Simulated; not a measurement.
# Y chain started as a strip of triangles: one chain at several levels of theory

Wanted: the relaxed geometry and the open channels of the Y chain started as a strip of triangles, by several methods.

Calculated with an electronic-structure code; DFT PBE, plane waves, PAW; relaxation of a chain's period, in the first sound run; inputs show where later runs differ.

### 1. The structure

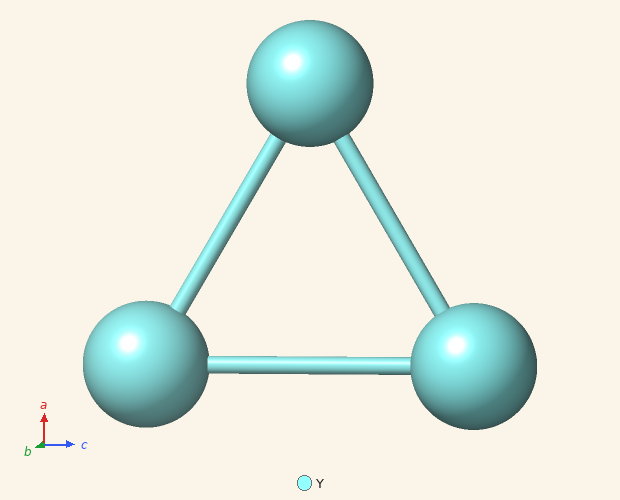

The starting structure, seen from the side, with the c axis across the page (yttrium teal). Some periodic images of atoms are drawn too.

The cell holds 2 atoms: 2 Y. Its edges and angles: a = 13.500 Å, b = 12.000 Å, c = 3.718 Å, α = 90.0°, β = 90.0°, γ = 90.0°. Vacuum lies along a and b. The structure's axis is c.

Coordinates:

```
Y
1.0
    13.50000    0.00000    0.00000
     0.00000   12.00000    0.00000
     0.00000    0.00000    3.71830
Y
2
Cartesian
  5.1616 6.0000 0.0000
  8.3384 6.0000 1.8592
```

### 2. Relaxing the period, level PBE, cutoff 420 eV

Band widths follow the bond lengths, so the chain is relaxed first. The atoms and the third cell vector are free; the box across stays fixed as vacuum. Moments are seeded so that a magnetic state can form if it lies lower. A Fermi-Dirac smearing is set since the result may be a metal. The pressure printed is a third of the stress's trace over the whole box, vacuum included; only the stress along the axis is relaxed.

Contents of input.yaml:

```yaml
crystal:
  lattice:
    - [13.5, 0.0, 0.0]
    - [0.0, 12.0, 0.0]
    - [0.0, 0.0, 3.7183]
  atoms:
    - { symbol: "Y", position: [0.382340741, 0.5, 0.0], spin: 1.0 }
    - { symbol: "Y", position: [0.617659259, 0.5, 0.5], spin: 1.0 }
magnetization:
  spin_polarized: true
kpoints:
  mp_grid: { grid: [1, 1, 22] }
scf:
  occupations: { method: fermi_dirac, width: 0.05 }
hamiltonian:
  xc: pbe
relax:
  cell: { fix: [a, b, alpha, beta, gamma] }
  max_steps: 60
```

The run is started by

```
$ dft run input.yaml --threads 4 --pin off --max-ram 16384MiB --backend cpu --events-out ev --progress --plain --runs-dir out
```

Numbers of over 12 decimals in the logs are rounded to 6 here.

The log of the run:

```text
Engine: dft, x86_64-unknown-linux-gnu
Pseudopotentials: kind: paw
Pseudopotential: Y, paw, valence charge 11, recommended cutoff 420 eV (normal), Y.paw
Functional definition: PBE
  parameter kappa = 0.804
  parameter beta = 0.066725
  exchange = pbe_x(kappa = kappa, mu = beta*pi^2/3)
  correlation = pbe_c(beta = beta)
Crystal: 2 atoms, lattice volume = 602.365 Å³
Basis set: ecut = 420 eV, 11769 PW (Γ), exchange–correlation on 192×162×50 points (8 copies of the dense FFT grid, shifted against one another)
Bands: 16, of which v1, the nominal top of the filled ones, is band 11 counted from 1 (10 counted from 0)
Symmetry: 8 space group operations
Space group: Pmma (ITA 51), of the structure as read, at distance tolerance 8.4e-5 Å
Magnetic group: BNS 51.289 (UNI 387), of the structure as read, at distance tolerance 8.4e-5 Å
k-points: 12 of 22
Non-local potential: Y, projectors of the file, l = 0: 3, l = 1: 2, l = 2: 2, l = 3: 1
PAW form: soft (Blöchl's): semilocal exchange-correlation on the pseudo side does not see the compensation charge
PAW one-centre angular grid: Y, 590 points (default); XC on 64 Gauss nodes
Initial density: superposition of atomic densities (neutral atoms: chi_scale 0, normalization atom)
Starting moments: Σ|m| = 2 μB on 2 of 2 sites
Initial wavefunctions: pseudopotential atomic-orbital guess
Functional: x = pbe(κ = 0.804, μ = 0.219515), c = pbe(β = 0.066725)
SCF iter   1: F=—  HF=-7693.618063 eV  |F-HF|=—  |Δ(HF+E_count)|=         —  Δρ=6.97e-3 (↑6.97e-3 ↓6.39e-3)  dr2=5.17e0  dr2_m=4.53e-2  M=1.654 μB ∫|m|=1.654 μB  β_m=0.30  ethr=3.10e-3  ⟨swp⟩=7.1  Hψ=2042  notcnv=0
Mixer restart at iter 1: flushing history
preconditioner: auto → LDOS  [metal: Δε(μ)=0.123 eV  Ē_g=2.083 eV  σ=0.050 eV  W_gap=0.43  n_scr=32 (ndim 8)  ℏωp=3.7 eV  f_vac=0.661  D(μ)=5.14/eV (n_scr^D=20)]
spin=Collinear: LDOS preconditioning applied to the charge; magnetization (m = ρ↑ − ρ↓) channel mixes plain (no charge-response kernel on spin).
SCF iter   2: F=—  HF=-7693.141288 eV  |F-HF|=—  |Δ(HF+E_count)|=   4.77e-1  Δρ=5.12e-3 (↑5.12e-3 ↓4.41e-3)  dr2=2.52e0  dr2_m=2.21e-2  M=1.835 μB ∫|m|=1.835 μB  β_m=0.64  ethr=3.10e-3  ⟨swp⟩=2.1  Hψ=695  notcnv=0
SCF iter   3: F=—  HF=-7692.808992 eV  |F-HF|=—  |Δ(HF+E_count)|=   3.32e-1  Δρ=1.19e-3 (↑1.07e-3 ↓1.19e-3)  dr2=3.22e-2  dr2_m=1.13e-3  M=2.004 μB ∫|m|=2.005 μB  β_m=0.72  ethr=3.10e-3  ⟨swp⟩=3.9  Hψ=948  notcnv=0  defer=1
SCF iter   4: F=—  HF=-7692.831605 eV  |F-HF|=—  |Δ(HF+E_count)|=         —  Δρ=4.41e-4 (↑4.41e-4 ↓4.35e-4)  dr2=7.63e-3  dr2_m=3.98e-4  M=1.996 μB ∫|m|=2.002 μB  β_m=0.72  ethr=1.46e-4  ⟨swp⟩=2.8  Hψ=721  notcnv=0
SCF iter   5: F=—  HF=-7692.836214 eV  |F-HF|=—  |Δ(HF+E_count)|=   4.61e-3  Δρ=2.17e-4 (↑2.17e-4 ↓2.08e-4)  dr2=1.48e-3  dr2_m=1.45e-4  M=1.994 μB ∫|m|=2.010 μB  β_m=0.86  ethr=3.47e-5  ⟨swp⟩=2.1  Hψ=509  notcnv=0
SCF iter   6: F=—  HF=-7692.838369 eV  |F-HF|=—  |Δ(HF+E_count)|=   2.16e-3  Δρ=8.75e-5 (↑8.75e-5 ↓7.57e-5)  dr2=1.44e-4  dr2_m=2.46e-5  M=1.992 μB ∫|m|=2.026 μB  β_m=0.93  ethr=6.74e-6  ⟨swp⟩=3.1  Hψ=713  notcnv=0
SCF iter   7: F=—  HF=-7692.838656 eV  |F-HF|=—  |Δ(HF+E_count)|=   2.86e-4  Δρ=5.23e-5 (↑5.23e-5 ↓3.72e-5)  dr2=1.78e-5  dr2_m=8.65e-6  M=1.990 μB ∫|m|=2.032 μB  β_m=0.97  ethr=6.53e-7  ⟨swp⟩=2.4  Hψ=629  notcnv=0
SCF iter   8: F=—  HF=-7692.838753 eV  |F-HF|=—  |Δ(HF+E_count)|=   9.77e-5  Δρ=2.64e-5 (↑2.64e-5 ↓1.82e-5)  dr2=3.83e-6  dr2_m=2.39e-6  M=1.990 μB ∫|m|=2.037 μB  β_m=0.98  ethr=8.11e-8  ⟨swp⟩=3.0  Hψ=747  notcnv=0
SCF iter   9: F=—  HF=-7692.838786 eV  |F-HF|=—  |Δ(HF+E_count)|=   3.30e-5  Δρ=1.14e-5 (↑1.14e-5 ↓7.71e-6)  dr2=1.38e-6  dr2_m=3.59e-7  M=1.989 μB ∫|m|=2.041 μB  β_m=0.99  ethr=1.74e-8  ⟨swp⟩=3.0  Hψ=783  notcnv=0
SCF iter  10: F=—  HF=-7692.838791 eV  |F-HF|=—  |Δ(HF+E_count)|=   5.05e-6  Δρ=3.84e-6 (↑3.84e-6 ↓2.71e-6)  dr2=3.39e-7  dr2_m=3.43e-8  M=1.989 μB ∫|m|=2.043 μB  β_m=1.00  ethr=6.25e-9  ⟨swp⟩=3.1  Hψ=788  notcnv=0
SCF iter  11: F=—  HF=-7692.838792 eV  |F-HF|=—  |Δ(HF+E_count)|=   3.98e-7  Δρ=8.24e-7 (↑8.24e-7 ↓7.07e-7)  dr2=1.70e-8  dr2_m=1.65e-9  M=1.989 μB ∫|m|=2.043 μB  β_m=1.00  ethr=1.54e-9  ⟨swp⟩=3.3  Hψ=839  notcnv=0
SCF iter  12: F=—  HF=-7692.838792 eV  |F-HF|=—  |Δ(HF+E_count)|=   2.37e-8  Δρ=4.16e-7 (↑3.14e-7 ↓4.16e-7)  dr2=3.02e-9  dr2_m=4.22e-10  M=1.989 μB ∫|m|=2.043 μB  β_m=1.00  ethr=7.73e-11  ⟨swp⟩=1.1  Hψ=1361  notcnv=0
SCF iter  13: F=-7692.838792 eV  HF=-7692.838792 eV  |F-HF|=5.86e-10  |Δ(HF+E_count)|=   6.08e-9  Δρ=1.47e-7 (↑1.47e-7 ↓1.44e-7)  dr2=1.81e-10  dr2_m=9.43e-11  M=1.989 μB ∫|m|=2.043 μB  ethr=1.37e-11  ⟨swp⟩=3.2  Hψ=834  notcnv=0
SCF 1 converged in 13 iterations: F = -7692.838792 eV  dr2 = 1.81e-10
  greatest PAW one-centre occupation: 0.994 electrons in one spin orbital (limit 2), on the Y atom at site 1 (counted from 0), in its partial waves of l = 0
relax step   1: F+E_penalty+E_count = -7692.83879186 eV  Δ(F+E_penalty+E_count) = +0.000e0 eV  max|allowed force component| = 1.179e0 eV/Å  Δτ_max = 0.0000 Å  P = -0.648 GPa  Ω = 602.365 Å³  fix = [a, b, alpha, beta, gamma]  reactions: a -0.975, b +0.001 GPa  (13 SCF iters, dr2 threshold 1.00e-7 eV, accepted)
Crystal: 2 atoms, lattice volume = 589.852 Å³
Basis set: ecut = 420 eV, 11505 PW (Γ), exchange–correlation on 192×162×50 points (8 copies of the dense FFT grid, shifted against one another)
Initial density: handed on by an earlier stage of this run
Starting moments: Σ|m| = 2 μB on 2 of 2 sites; this step starts from the density that it was given
Initial wavefunctions: those handed on with the density
iter 1 solved again at ethr=1.66e-3 eV; its pass at ethr=3.10e-3 eV (dr2=3.66e-1 eV) is discarded
SCF iter   1: F=—  HF=-7693.221824 eV  |F-HF|=—  |Δ(HF+E_count)|=         —  Δρ=3.64e-3 (↑3.64e-3 ↓3.02e-3)  dr2=3.69e-1  dr2_m=3.74e-2  M=1.864 μB ∫|m|=1.900 μB  β_m=0.30  ethr=1.66e-3  ⟨swp⟩=1.0  Hψ=2887  notcnv=0
preconditioner: auto → LDOS  [metal: Δε(μ)=0.078 eV  Ē_g=1.872 eV  σ=0.050 eV  W_gap=0.37  n_scr=32 (ndim 8)  ℏωp=3.7 eV  f_vac=0.694  D(μ)=3.53/eV (n_scr^D=10)]
spin=Collinear: LDOS preconditioning applied to the charge; magnetization (m = ρ↑ − ρ↓) channel mixes plain (no charge-response kernel on spin).
SCF iter   2: F=—  HF=-7693.218431 eV  |F-HF|=—  |Δ(HF+E_count)|=   3.39e-3  Δρ=2.69e-3 (↑2.69e-3 ↓2.02e-3)  dr2=1.52e-1  dr2_m=2.05e-2  M=1.914 μB ∫|m|=1.951 μB  β_m=0.60  ethr=1.66e-3  ⟨swp⟩=1.0  Hψ=384  notcnv=0
[...]
SCF iter   6: F=—  HF=-7693.272968 eV  |F-HF|=—  |Δ(HF+E_count)|=   2.57e-5  Δρ=1.10e-5 (↑1.10e-5 ↓9.28e-6)  dr2=3.91e-6  dr2_m=2.88e-7  M=1.963 μB ∫|m|=2.018 μB  β_m=0.91  ethr=7.31e-8  ⟨swp⟩=2.6  Hψ=667  notcnv=0
SCF iter   7: F=—  HF=-7693.272971 eV  |F-HF|=—  |Δ(HF+E_count)|=   2.65e-6  Δρ=2.67e-6 (↑2.67e-6 ↓1.83e-6)  dr2=2.27e-7  dr2_m=8.77e-9  M=1.963 μB ∫|m|=2.019 μB  β_m=0.96  ethr=1.78e-8  ⟨swp⟩=2.8  Hψ=673  notcnv=0
iter 8 did not close the SCF: its close was put off for a magnetic moment that had not settled (scf_convergence_deferred on its scf_iter line)
SCF iter   8: F=-7693.272971 eV  HF=-7693.272971 eV  |F-HF|=6.07e-9  |Δ(HF+E_count)|=   7.45e-8  Δρ=7.56e-7 (↑7.56e-7 ↓6.96e-7)  dr2=2.48e-8  dr2_m=1.43e-9  M=1.963 μB ∫|m|=2.019 μB  β_m=0.98  ethr=9.09e-10  ⟨swp⟩=2.2  Hψ=1304  notcnv=0
SCF iter   9: F=-7693.272971 eV  HF=-7693.272971 eV  |F-HF|=1.38e-10  |Δ(HF+E_count)|=   1.86e-8  Δρ=1.58e-7 (↑1.58e-7 ↓1.55e-7)  dr2=1.30e-9  dr2_m=2.28e-11  M=1.963 μB ∫|m|=2.019 μB  ethr=1.13e-10  ⟨swp⟩=1.5  Hψ=1153  notcnv=0
SCF 3 converged in 9 iterations: F = -7693.272971 eV  dr2 = 1.30e-9
relax step   3: F+E_penalty+E_count = -7693.27297060 eV  Δ(F+E_penalty+E_count) = -3.694e-2 eV  max|allowed force component| = 5.426e-1 eV/Å  Δτ_max = 0.0941 Å  P = +0.073 GPa  Ω = 571.826 Å³  energy of the carried Pulay correction = +6.244e-5 eV  fix = [a, b, alpha, beta, gamma]  reactions: a +0.410, b -0.001 GPa  (9 SCF iters, dr2 threshold 2.00e-7 eV, accepted)
[...]
relax step   4: F+E_penalty+E_count = -7693.31114693 eV  Δ(F+E_penalty+E_count) = -3.818e-2 eV  max|allowed force component| = 6.372e-2 eV/Å  Δτ_max = 0.0524 Å  P = -0.044 GPa  Ω = 565.945 Å³  energy of the carried Pulay correction = +7.484e-5 eV  fix = [a, b, alpha, beta, gamma]  reactions: a +0.065, b -0.001 GPa  (8 SCF iters, dr2 threshold 2.00e-7 eV, accepted)
[...]
relax step   5: F+E_penalty+E_count = -7693.31957583 eV  Δ(F+E_penalty+E_count) = -8.429e-3 eV  max|allowed force component| = 9.427e-3 eV/Å  Δτ_max = 0.0150 Å  P = -0.012 GPa  Ω = 555.959 Å³  energy of the carried Pulay correction = +9.618e-5 eV  fix = [a, b, alpha, beta, gamma]  reactions: a +0.009, b -0.001 GPa  (8 SCF iters, dr2 threshold 2.00e-7 eV, accepted)
Basis set: ecut = 420 eV, 10911 PW (Γ), exchange–correlation on 192×162×48 points (8 copies of the dense FFT grid, shifted against one another)
Initial wavefunctions: pseudopotential atomic-orbital guess (no wavefunctions were taken with the density)
iter 1 solved again at ethr=5.27e-7 eV; its pass at ethr=3.10e-3 eV (dr2=1.16e-4 eV) is discarded
SCF iter   1: F=—  HF=-7693.319391 eV  |F-HF|=—  |Δ(HF+E_count)|=         —  Δρ=4.89e-6 (↑4.70e-6 ↓4.89e-6)  dr2=5.05e-8  dr2_m=9.42e-9  M=1.983 μB ∫|m|=2.043 μB  β_m=0.65  ethr=5.27e-7  ⟨swp⟩=4.0  Hψ=3353  notcnv=0
eigensolver tolerance schedule: the retry pair's looser diagonalisation over-reported the residual by 2294.22 of it (diagonalisation noise at 0.64 of the residual, at the tolerance the schedule requests for it); recorded, not acted on — ethr = c·dr2/N_el stays at c = 1.0e-1
preconditioner: auto → LDOS  [metal: Δε(μ)=0.025 eV  Ē_g=1.854 eV  σ=0.050 eV  W_gap=0.13  n_scr=20 (ndim 8)  ℏωp=3.9 eV  f_vac=0.696  D(μ)=2.86/eV (n_scr^D=10)]
spin=Collinear: LDOS preconditioning applied to the charge; magnetization (m = ρ↑ − ρ↓) channel mixes plain (no charge-response kernel on spin).
SCF iter   2: F=—  HF=-7693.319472 eV  |F-HF|=—  |Δ(HF+E_count)|=   8.02e-5  Δρ=1.69e-6 (↑1.62e-6 ↓1.69e-6)  dr2=5.84e-9  dr2_m=1.39e-9  M=1.983 μB ∫|m|=2.043 μB  β_m=0.62  ethr=2.30e-10  ⟨swp⟩=3.2  Hψ=805  notcnv=0
SCF iter   3: F=—  HF=-7693.319472 eV  |F-HF|=—  |Δ(HF+E_count)|=   2.82e-8  Δρ=2.13e-7 (↑1.88e-7 ↓2.13e-7)  dr2=3.13e-10  dr2_m=6.49e-11  M=1.983 μB ∫|m|=2.043 μB  β_m=0.77  ethr=2.66e-11  ⟨swp⟩=3.1  Hψ=766  notcnv=0
SCF iter   4: F=—  HF=-7693.319472 eV  |F-HF|=—  |Δ(HF+E_count)|=   5.01e-9  Δρ=5.46e-8 (↑5.26e-8 ↓5.46e-8)  dr2=2.82e-11  dr2_m=1.19e-11  M=1.983 μB ∫|m|=2.043 μB  β_m=0.85  ethr=1.42e-12  ⟨swp⟩=3.8  Hψ=727  notcnv=0
SCF iter   5: F=-7693.319472 eV  HF=-7693.319472 eV  |F-HF|=3.36e-9  |Δ(HF+E_count)|=   1.30e-9  Δρ=3.20e-8 (↑2.43e-8 ↓3.20e-8)  dr2=9.16e-12  dr2_m=3.52e-12  M=1.983 μB ∫|m|=2.043 μB  ethr=1.00e-12  ⟨swp⟩=4.7  Hψ=1868  notcnv=0
SCF 6 converged in 5 iterations: F = -7693.319472 eV  dr2 = 9.16e-12
relax step   6: F+E_penalty+E_count = -7693.31947172 eV  Δ(F+E_penalty+E_count) = +1.041e-4 eV  max|allowed force component| = 9.401e-3 eV/Å  Δτ_max = 0.0000 Å  P = -0.011 GPa  Ω = 555.959 Å³  fix = [a, b, alpha, beta, gamma]  reactions: a +0.009, b -0.001 GPa  stress off target by 4.31e-2 GPa on what of the cell is left free  SCF on the basis re-selected at this cell (its energy is not comparable with the rows above)  (5 SCF iters)
basis re-selected at this cell: Δ(F+E_penalty+E_count) = +1.041e-4 eV, ΔP = +0.000 GPa vs the last step (what re-selecting the basis moved, of the pressure what is left beyond the Pulay correction that the steps carried, after the strain that the cell walked since its last selection, with what the two solves' SCF thresholds leave and, on support functions, any second-order correction that the steps lacked; it is no measure of the basis error at this ecutwfc). The dense FFT grid was sized anew with the basis: this SCF ran on 96×81×24 points, the steps before it on 96×81×25, so part of this shift can come from that change (see relax.cell in the input reference). [rest of the remark cut]
an SCF from antiferromagnetic starting moments (-1.00, 1.00 Bohr magnetons, atom by atom) was not made, so that it is not known whether that order lies lower: the deck asks for what bars it, or types moments that do (magnetization.spin_polarized, in the input reference, names some of the keys), or the run goes by scf.lower_state_search: light, the default, which as a rule tries one only behind a close that has lost a [...]
SCF converged after 5 iterations
Magnetization: 1.9834 μB (11.9917 up, 10.0083 down)
Absolute magnetization: 2.0437 μB (∫|ρ↑−ρ↓|, with the PAW one-centre terms)
Spin contamination: 0.0431 ħ² per cell (⟨S²⟩ above its minimum at these occupations)
Per-site moments (μB) at R_I (Å): [(0.427872, 1.333079), (0.427872, 1.333079)]
Free energy (F): -7693.319472 eV
Harris-Foulkes:  -7693.319472 eV  (|F-HF|=3.36e-9)
Internal energy: -7693.295306 eV  (E = F + TS)
E sigma→0 (E₀):  -7693.307389 eV
Entropy (-TS):   -0.024166 eV (-12.083 meV/atom)
Fermi energy:    -1.326223 eV
--- Per-component energies (eV) ---
  E_band       = -490.621327
  E_kinetic    = 606.964540
  E_local      = -4472.836912  (includes V_loc(G=0)·N_el)
  E_nonlocal   = 101.807849
  E_hartree    = 1886.535283
  E_xc         = -342.656746
  E_vxc        = -392.740734  (∫ρ·V_xc dr)
  E_paw        = -5650.954368  (= ΣΔE_a)
  E_vpaw       = -106.886777  (= ΣTr[D̂ρ^β])
  E_aug_tail   = 0.000006  (compensation charges beyond the density's cutoff)
  E_ewald      = 177.845042
  E_smearing   = -0.024166  (= −TS)
  E_closure    = 0.000000  (closes the sum)
  Σ components = -7693.319472   (vs F -7693.319472, Δ=0.00e0)
--- Forces (eV/Å), atoms counted from 1 ---
  atom   1  Y      0.00940064     0.00000000     0.00000000
  atom   2  Y     -0.00940064     0.00000000     0.00000000
  max |Σ_I F_I| component: 0.00e0 eV/Å
--- Stress (GPa, compression-positive) ---
        0.009478       0.000000       0.000000
        0.000000      -0.000872       0.000000
        0.000000       0.000000      -0.043083
  P = ⅓ Tr σ = -0.0115 GPa (-0.115 kbar)
--- Relaxed structure (5 steps of the walk, 5 accepted, 1 SCFs on fresh bases) ---
  F+E_penalty+E_count = -7693.31947172 eV   max|allowed force component| = 9.401e-3 eV/Å   (the final SCF, on the basis selected at the relaxed cell)
  cell:  # Å, volume = 555.9591 Å³
    - [13.5, 0.0, 0.0]
    - [0.0, 12.0, 0.0]
    - [0.0, 0.0, 3.431846]
  atoms:
    - { symbol: Y, position: [0.398573, 0.5, 0.0] }
    - { symbol: Y, position: [0.601427, 0.5, 0.5] }
```

It took 18 s on 4 threads of Intel Xeon 6975P-C (Granite Rapids), shared host; peak memory 0.98 GiB; 61 s of CPU time.

The steps of the relaxation:

```tsv
step	energy less that of the first step (eV)	largest force component (eV/Å)	pressure (GPa)	volume (Å³)
1	0.0000	1.1789	-0.65	602.36
2	-0.3972	0.3750	-0.29	589.85
3	-0.4342	0.5426	0.07	571.83
4	-0.4724	0.0637	-0.04	565.94
5	-0.4808	0.0094	-0.01	555.96
6*	-0.4807	0.0094	-0.01	555.96
```

Relaxation steps marked * repeat the geometry before them on a plane-wave basis chosen anew for their cell, so energy and pressure can jump there.

The run keeps the 8 symmetry operations that it works with, so distortions that break them were not tested.

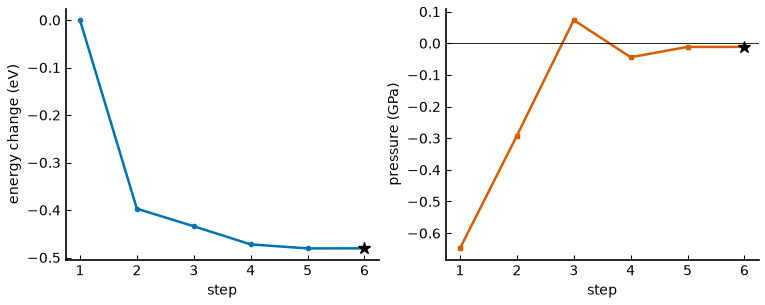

Energy and pressure along the relaxation. Stars mark steps on a basis chosen anew.

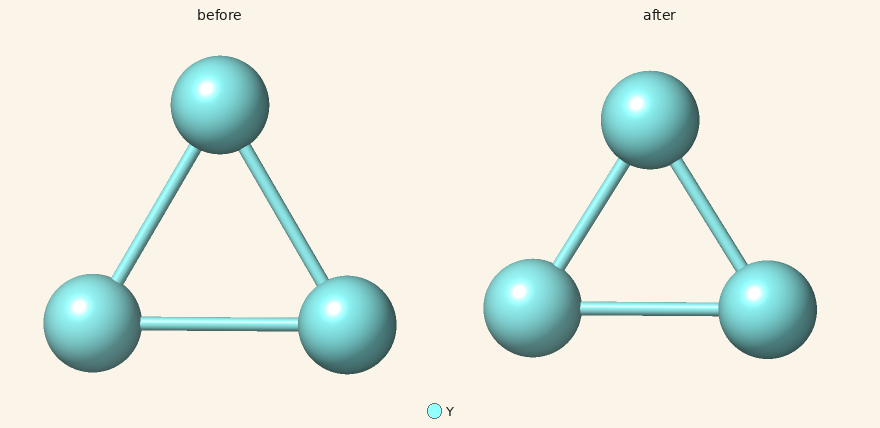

Before and after, at one scale.

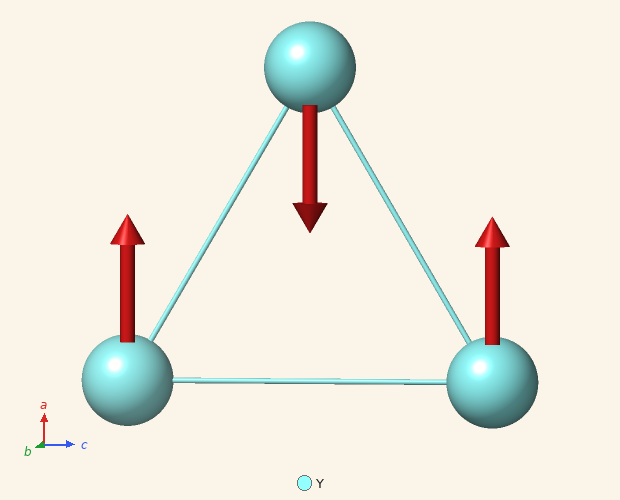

Displacements in the relaxation, exaggerated, measured against the changing cell; the longest in the cell stands for 0.22 Å. Some periodic images of atoms are drawn too.

```tsv
cell as run	before	after	change
c (Å)	3.718	3.432	-7.7 %
```

The atoms that moved most (Å, along periodic axes as changes of fractional coordinates times the final cell, across vacuum about the mean position):

```tsv
atom	dx	dy	dz	length
Y1	0.219	0.000	0.000	0.219
Y2	-0.219	0.000	0.000	0.219
```

Final coordinates:

```xyz
2
Lattice="13.5000 0.0000 0.0000 0.0000 12.0000 0.0000 0.0000 0.0000 3.4318" Properties=species:S:1:pos:R:3
Y     5.3807    6.0000    0.0000
Y     8.1193    6.0000    1.7159
```

This step gave:

```
energy at zero smearing    : -7693.3074 eV
total moment               : 1.983 μB
absolute moment            : 2.044 μB
cell length along the wire : 3.432 Å
```

Site moment by atom:

```tsv
atom	site moment (μB)
Y1	0.428
Y2	0.428
```

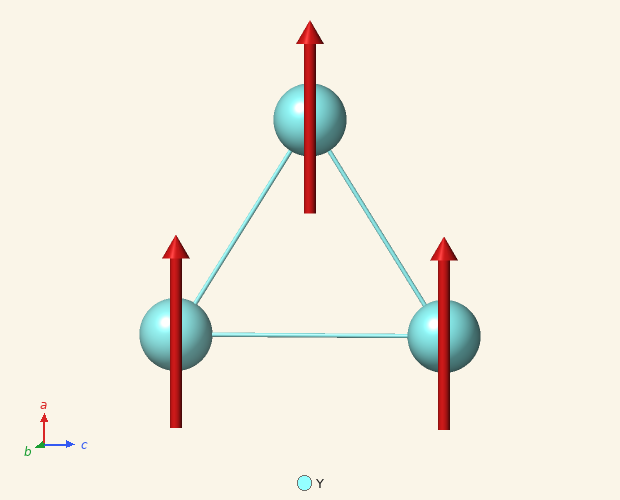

Site moment as arrows, the longest 0.428 μB. Up and down stand for the sign. Arrows give size and sign along the axis of quantisation, drawn up and down the page. Some periodic images of atoms are drawn too.

The cell's length comes to 3.432 Å with an absolute moment of 2.04 μB a cell.

(Part 1 of 3 ends here.)

[Logs are printed without paths, hosts, clocks, repeated set-up lines and the standing remarks that a program may print on its own settings, such as how far it seeks lower states.]

[Hosts, paths, dates, database ids (printed as entryN), source tags and the programs' standing remarks are cut or masked in the printed files.]
